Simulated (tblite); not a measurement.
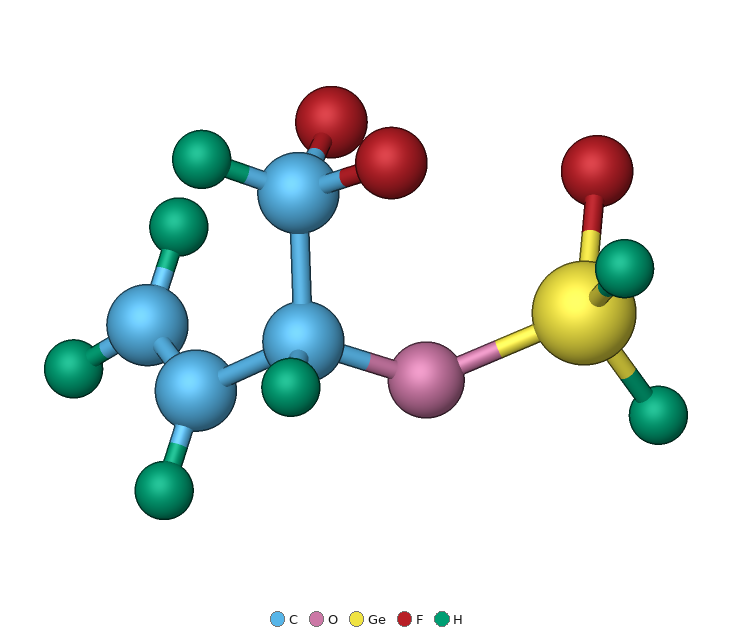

Figure made from data computed with tblite.

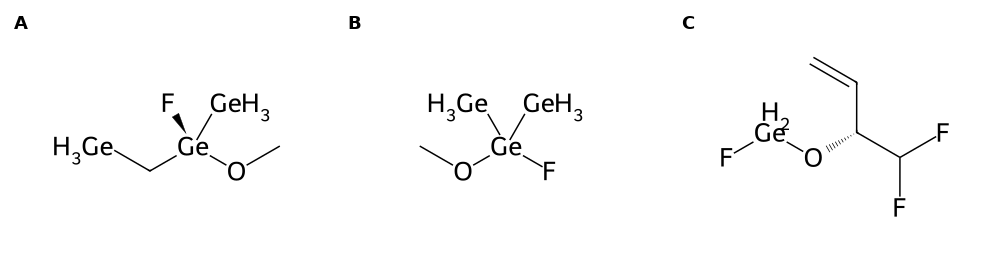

**The first picture shows one of the molecules drawn in the second. Which?**

C, `C=C[C@@H]([O][GeH2][F])C(F)F`.

Run times: 3 timed runs behind this (inputs of 15 to 18 atoms) took 0.64 to 3.3 s of wall time each, on one thread of Intel Xeon 6975P-C or Intel Xeon at 2.5 GHz. The hosts were shared with other jobs, which can slow a run.
